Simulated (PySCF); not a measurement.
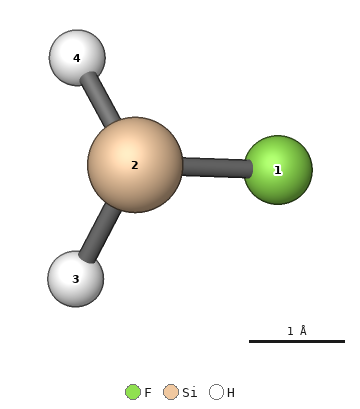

The structure (ball-and-stick view, seen on its broad side; atoms are numbered from 1 in the order of the input). Bond lengths as drawn: F–Si 1.72 Å and H–Si 1.53 Å.

Run report: SiH2F (charge −1), excited-state calculation

SiH2F, charge −1, SMILES F[SiH2-], computed with TDDFT OLYP/ANO-RCC-VDZP, vertical, gas phase, core orbitals frozen in the response (PySCF 2.14.0).

The geometry comes from this level: GFN2-xTB. It belongs to a series of runs on one base structure; here: OLYP/ANO-RCC-VDZP; 12 states.

Input:
```
{"job": {"kind": "uv", "xc": "OLYP", "basis": "ANO-RCC-VDZP", "nstates": 12, "ntriplets": 5, "tda": false}, "charge": -1, "multiplicity": 1}
F      1.422592    -0.267633    -0.186168
Si    -0.089210     0.018081     0.586562
H     -0.879277    -1.017965    -0.212076
H     -0.443871     1.272291    -0.211173
```

The first line tells a small driver script what to run in PySCF; the rest is the geometry in Å.

Machine: 1 CPU thread, shared host.

Command:
```bash
OMP_NUM_THREADS=1 python <driver script> task.json out
```

The program's output:
```
coarse grid: 3952 points
cycle   1  E = -390.3544003296  dE = -5.079e-02  |g| = 6.308e-01  |ddm| = 2.320e+00
cycle   2  E = -389.9316291615  dE =  4.228e-01  |g| = 1.664e+00  |ddm| = 2.649e+00
cycle   3  E = -390.4414991467  dE = -5.099e-01  |g| = 8.279e-02  |ddm| = 2.029e+00
cycle   4  E = -390.4443338607  dE = -2.835e-03  |g| = 4.522e-02  |ddm| = 2.536e-01
cycle   5  E = -390.4449859072  dE = -6.520e-04  |g| = 5.895e-03  |ddm| = 7.971e-02
cycle   6  E = -390.4449948437  dE = -8.936e-06  |g| = 1.051e-03  |ddm| = 9.661e-03
final grid: 34280 points
cycle   7  E = -390.4507708011  dE =  1.461e-05  |g| = 1.383e-02  |ddm| = 1.572e-02
cycle   8  E = -390.4506429024  dE =  1.279e-04  |g| = 2.942e-02  |ddm| = 3.282e-02
cycle   9  E = -390.4508055810  dE = -1.627e-04  |g| = 7.748e-04  |ddm| = 2.344e-02
cycle  10  E = -390.4508058172  dE = -2.361e-07  |g| = 9.069e-05  |ddm| = 1.834e-03
cycle  11  E = -390.4508058214  dE = -4.288e-09  |g| = 6.092e-06  |ddm| = 2.918e-04
cycle  12  E = -390.4508058215  dE = -9.379e-12  |g| = 1.118e-06  |ddm| = 1.419e-05
```

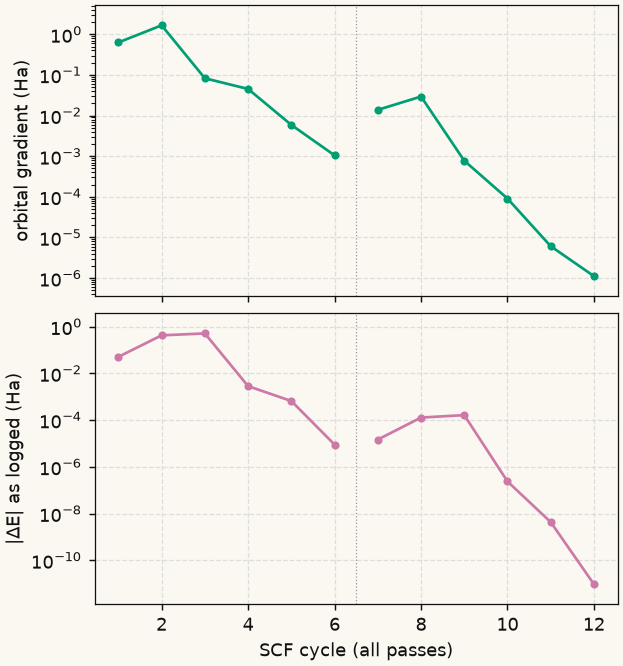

Convergence of the self-consistent field: orbital gradient and size of the energy change against the SCF cycle. The dotted line marks the change from a coarse to the final integration grid. The first 6 cycles use a coarse grid, the final grid takes over at cycle 7, and the field converges after 12 cycles in all.

```
converged SCF energy = -390.4508058215

Static polarisability (au): isotropic 42.871, principal 32.456 45.673 50.485

Singlet excitations
state   eV       nm        f      main configurations
  1   3.3441    370.8   0.11621   H->L 0.95
  2   3.9969    310.2   0.03344   H->L+1 0.95
  3   5.7997    213.8   0.11958   H->L+2 0.83, H-1->L 0.12
  4   6.3069    196.6   0.23606   H-1->L 0.86, H->L+2 0.10
  5   6.7747    183.0   0.06334   H-1->L+1 0.98
  6   7.2938    170.0   0.01877   H->L+3 0.94
  7   7.9459    156.0   0.01050   H-2->L 0.97
  8   8.4117    147.4   0.03600   H-1->L+2 0.64, H-2->L+1 0.26
  9   8.4461    146.8   0.11462   H-3->L 0.96
 10   8.6299    143.7   0.10827   H-2->L+1 0.67, H-1->L+2 0.19
 11   8.7854    141.1   0.07698   H-4->L 0.79, H->L+4 0.10
 12   8.9926    137.9   0.07330   H->L+4 0.85

Triplet excitations (Tamm-Dancoff, eV): 2.7535 3.2929 4.2449 5.8737 6.3386
```

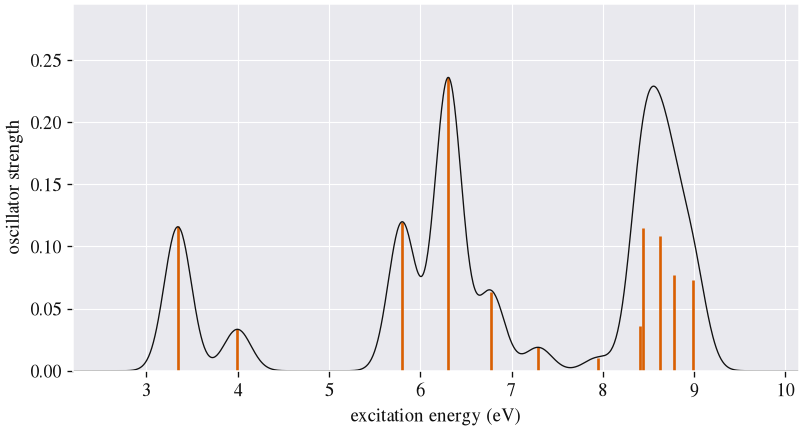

Computed excitations as sticks (degenerate states added up, dark ones marked on the axis), with a Gaussian envelope of 0.35 eV full width at half maximum, scaled to the tallest. Of the 12 states the lowest lies at 3.34 eV (f = 0.116); the strongest line is at 6.31 eV, or 197 nm (f = 0.236).

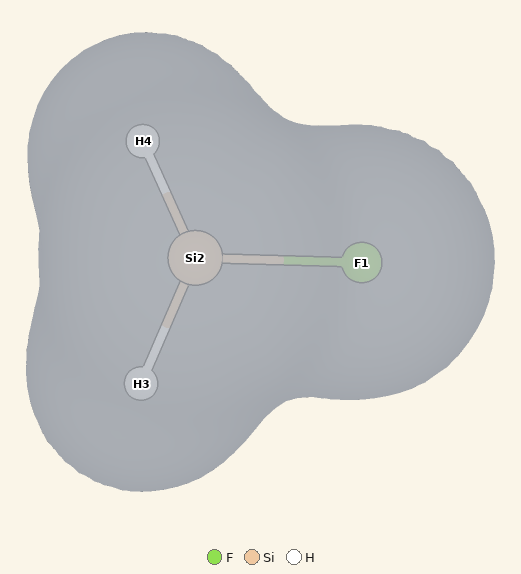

Isosurface of the total electron density at 0.05 e/Å³ (grey), seen face on. At this value the surface is in one piece. On the grid the lowest density along these lines, outside the cores, is 0.65 e/Å³ (Si–F, 1.72 Å) and 0.68 e/Å³ (Si–H, 1.53 Å).

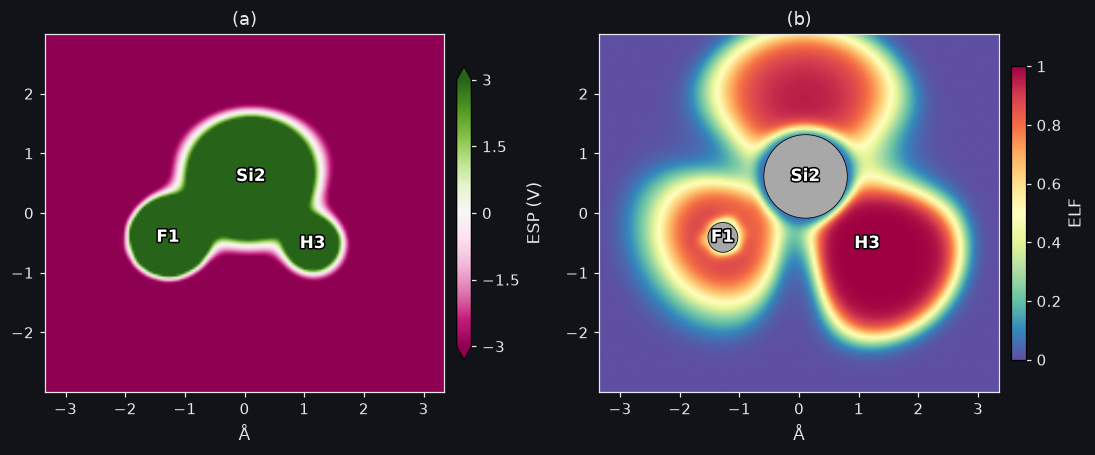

(a) electrostatic potential; (b) electron localisation function on the plane of atoms F1, Si2 and H3. Grey discs, where drawn, cover atomic cores. The section cuts through F, Si and H sites. Si–F (1.72 Å): the ELF peaks at about 0.85 between the atoms. Si–H (1.53 Å): the ELF climbs to about 1 towards the hydrogen, as it does in any bond to H.

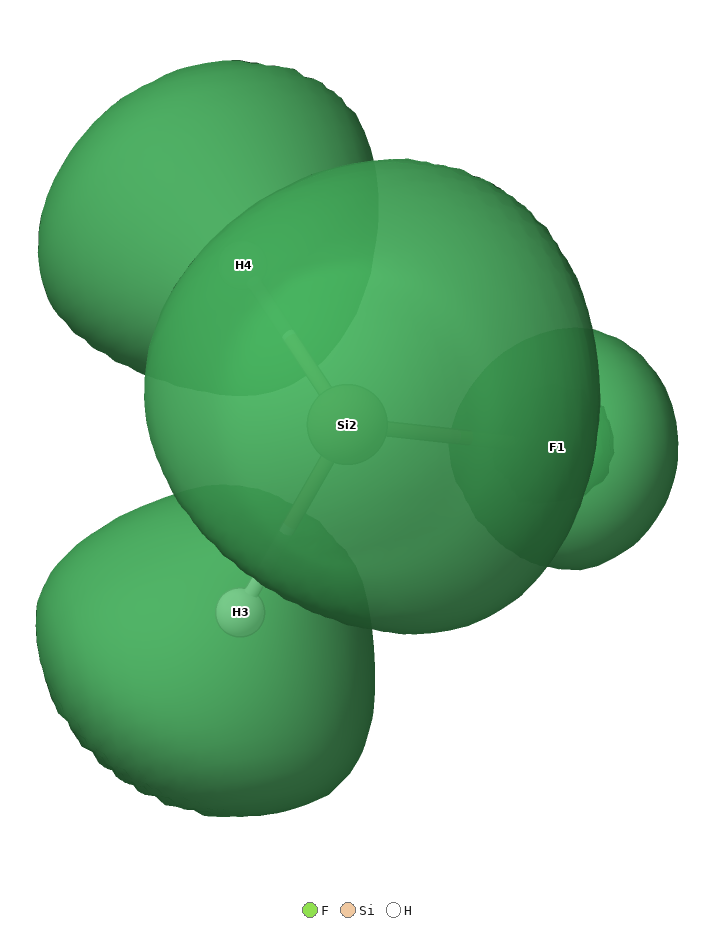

Isosurface of the electron localisation function at 0.75 (green), seen at a tilt. Core shells and regions of very low density are left out. Along the contacts the grid gives the following. Si–F (1.72 Å): the ELF peaks at about 0.85 between the atoms. Si–H (1.53 Å): the ELF climbs to about 1 towards the hydrogen.

Summary:

| quantity | value |
| --- | --- |
| outcome | converged |
| total energy | −390.450806 hartree |
| HOMO | 1.82 eV |
| LUMO | 4.93 eV |
| mean polarisability | 42.87 a.u. |
| lowest singlet excitation | 3.34 eV |
| wall time | 2.8 s |
| peak memory | 0.24 GiB |

Remarks:

Settings chosen away from the usual ones: OLYP/ANO-RCC-VDZP; 12 states. The basis has no diffuse functions, and an anion's excited states can lie above the energy that detaches an electron; such roots aren't bound states. The highest filled orbital lies above zero: either the extra electron isn't bound at this level, or the self-interaction error of the functional lifts the level.

Hardware: one thread of Arm Neoverse V2. The machine was shared with other jobs.
